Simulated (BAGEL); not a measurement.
**[AlH4]− (SMILES [AlH4-]) at B3LYP/def2-TZVPPD (density fitting with qzvpp-jkfit)**

Aim: the energy change on altering one bond length of [AlH4]− at B3LYP/def2-TZVPPD (density fitting with qzvpp-jkfit), from 2 runs. 

The results are computed with BAGEL 1.2.2.

## 1. The structure to begin with

The species is [AlH4]− (5 atoms), meant as a singlet with charge -1. SMILES: `[AlH4-]`. The shape comes from GFN2-xTB, which is rough for such elements, and wasn't checked as a minimum.

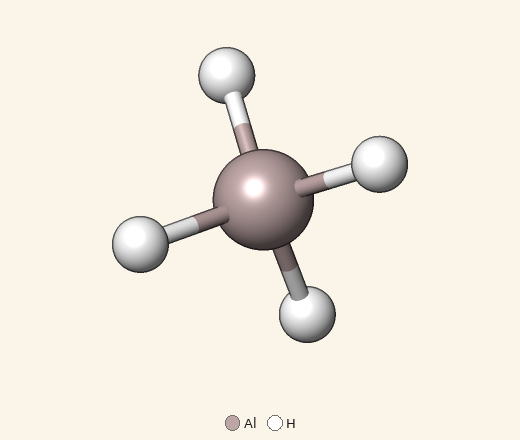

The structure, seen from a chosen angle (aluminium light grey, hydrogen white).

## 2. A single-point energy at B3LYP/def2-TZVPPD (density fitting with qzvpp-jkfit)

Input file job.json:

```json
{ "bagel": [

{
  "title": "molecule",
  "basis": "def2-tzvppd.json",
  "df_basis": "qzvpp-jkfit",
  "angstrom": "true",
  "geometry": [
    { "atom": "Al", "xyz": [   -0.000020,    0.000060,   -0.001080 ] },
    { "atom": "H", "xyz": [    1.443510,   -0.504270,    0.556410 ] },
    { "atom": "H", "xyz": [   -1.182970,   -0.604500,    0.939130 ] },
    { "atom": "H", "xyz": [   -0.203840,   -0.517130,   -1.530710 ] },
    { "atom": "H", "xyz": [   -0.056670,    1.625850,    0.036250 ] }
  ]
},
{ "title": "ks", "xc_func": "b3lyp", "charge": -1 },
{ "title": "print", "file": "orbitals.molden", "orbitals": "true" }

]}
```

The basis set def2-TZVPPD is read from a file made from the Basis Set Exchange's data (not shown).

On the command line:

```bash
$ BAGEL_NUM_THREADS=1 BAGEL job.json > job.out
```

What it wrote:

```text
* using 1 threads per process

  ===============================================================
  ===============================================================

  *** Geometry ***

  { "atom" : "Al", "xyz" : [     -0.000038,      0.000113,     -0.002041 ] },
  { "atom" : "H", "xyz" : [      2.727839,     -0.952932,      1.051463 ] },
  { "atom" : "H", "xyz" : [     -2.235489,     -1.142339,      1.774698 ] },
  { "atom" : "H", "xyz" : [     -0.385202,     -0.977234,     -2.892623 ] },
  { "atom" : "H", "xyz" : [     -0.107091,      3.072411,      0.068503 ] },

  Number of auxiliary basis functions:      200

  Since a DF basis is specified, we compute 2- and 3-index integrals:
    o Being stored without compression. Storage requirement is 0.022 GB

  Number of basis functions:      116
  Number of electrons      :       17

    * METHOD: MOLECULE                             0.05

  *** Kohn-Sham DFT ***

    * Removing 5861 points whose weight is below 1.00e-10
    * Grid points: 68669

  === Nuclear Repulsion ===
    18.1028843584

       - DIIS with orbital gradients will be used.

  === KS iteration (b3lyp / def2-tzvppd.json) ===
      0       -192.15810483          0.14080440           0.17
      1       -169.42336851          0.11016094           0.18
      2       -209.90986251          0.14199193           0.18
      3       -234.45466264          0.11388844           0.18
      4       -234.60377460          0.11706085           0.18
      5       -237.07619086          0.11241057           0.18
      6       -244.50600121          0.03187437           0.17
      7       -244.59340511          0.02517488           0.18
      8       -244.88417192          0.00272046           0.18
      9       -244.88727532          0.00033789           0.18
     10       -244.88733735          0.00004098           0.18
     11       -244.88733818          0.00000934           0.18
     12       -244.88733822          0.00000098           0.18
     13       -244.88733822          0.00000011           0.18
     14       -244.88733822          0.00000002           0.18
     15       -244.88733822          0.00000000           0.18
    * SCF iteration converged.

    * Permanent dipole moment:
           (    0.000094,    -0.000373,     0.003471) a.u.

    * METHOD: KS                                   3.10

    * METHOD: PRINT                                0.02

  ===============================================================
```

It took 3.6 s on 1 thread of Arm Neoverse V2, shared host; peak memory 0.36 GiB.

## 3. The distorted shape

Input file job.json:

```json
{ "bagel": [

{
  "title": "molecule",
  "basis": "def2-tzvppd.json",
  "df_basis": "qzvpp-jkfit",
  "angstrom": true,
  "geometry": [
    { "atom": "Al", "xyz": [    0.028305,   -0.812828,   -0.019745 ] },
    { "atom": "H", "xyz": [    1.471835,   -1.317158,    0.537745 ] },
    { "atom": "H", "xyz": [   -1.154645,   -1.417388,    0.920465 ] },
    { "atom": "H", "xyz": [   -0.175515,   -1.330018,   -1.549375 ] },
    { "atom": "H", "xyz": [   -0.056670,    1.625850,    0.036250 ] }
  ]
},
{ "title": "ks", "xc_func": "b3lyp", "charge": -1 },
{ "title": "print", "file": "orbitals.molden", "orbitals": true }

]}
```

The basis set def2-TZVPPD is read from a file made from the Basis Set Exchange's data (not shown).

On the command line:

```bash
$ BAGEL_NUM_THREADS=1 BAGEL job.json > job.out
```

What it wrote:

```text
* using 1 threads per process

  ===============================================================
  ===============================================================

  *** Geometry ***

  { "atom" : "Al", "xyz" : [      0.053489,     -1.536022,     -0.037313 ] },
  { "atom" : "H", "xyz" : [      2.781365,     -2.489068,      1.016191 ] },
  { "atom" : "H", "xyz" : [     -2.181963,     -2.678475,      1.739427 ] },
  { "atom" : "H", "xyz" : [     -0.331675,     -2.513370,     -2.927894 ] },
  { "atom" : "H", "xyz" : [     -0.107091,      3.072411,      0.068503 ] },

  Number of auxiliary basis functions:      200

  Since a DF basis is specified, we compute 2- and 3-index integrals:
    o Being stored without compression. Storage requirement is 0.022 GB

  Number of basis functions:      116
  Number of electrons      :       17

    * METHOD: MOLECULE                             0.05

  *** Kohn-Sham DFT ***

    * Removing 5367 points whose weight is below 1.00e-10
    * Grid points: 69163

  === Nuclear Repulsion ===
    16.5694933752

       - DIIS with orbital gradients will be used.

  === KS iteration (b3lyp / def2-tzvppd.json) ===
      0       -191.58081817          0.13659210           0.18
      1       -169.02311394          0.08786446           0.18
      2       -208.95617210          0.14663786           0.18
      3       -227.08709861          0.12303167           0.18
      4       -228.84456723          0.12327635           0.18
      5       -228.60415004          0.12295453           0.17
      6       -228.55292618          0.12303678           0.18
      7       -192.75684869          0.22933136           0.18
      8       -243.63091476          0.06461564           0.18
      9       -244.77991678          0.01259938           0.17
     10       -244.84214201          0.00162602           0.18
     11       -244.84314375          0.00031081           0.18
     12       -244.84318723          0.00004750           0.18
     13       -244.84318851          0.00001122           0.18
     14       -244.84318860          0.00000320           0.18
     15       -244.84318860          0.00000021           0.18
     16       -244.84318860          0.00000008           0.18
     17       -244.84318860          0.00000001           0.18
    * SCF iteration converged.

    * Permanent dipole moment:
           (   -0.042342,     1.215813,     0.030732) a.u.

    * METHOD: KS                                   3.45

    * METHOD: PRINT                                0.02

  ===============================================================
```

Run time: 3.9 s. Hardware: 1 thread of Arm Neoverse V2, shared host; peak memory 0.36 GiB.

## 4. Results

At B3LYP/def2-TZVPPD (density fitting with qzvpp-jkfit):

```
                                                              quantity          value
                                             first shape: total energy  -244.88734 Eh
                                              first shape: HOMO energy       -2.15 eV
                                              first shape: LUMO energy        3.83 eV
    first shape: HOMO–LUMO gap (to an unbound level, set by the basis)        5.98 eV
                                         distorted shape: total energy  -244.84319 Eh
                                          distorted shape: HOMO energy       -1.24 eV
                                          distorted shape: LUMO energy        3.70 eV
distorted shape: HOMO–LUMO gap (to an unbound level, set by the basis)        4.94 eV
    energy change with the Al1–H5 bond stretched from 1.627 to 2.441 Å       1.201 eV
```

What this shows: With the Al1–H5 bond stretched from 1.627 to 2.441 Å the energy rises by 1.20 eV (28 kcal/mol). The first shape isn't relaxed at this level, so the change isn't measured from a minimum.
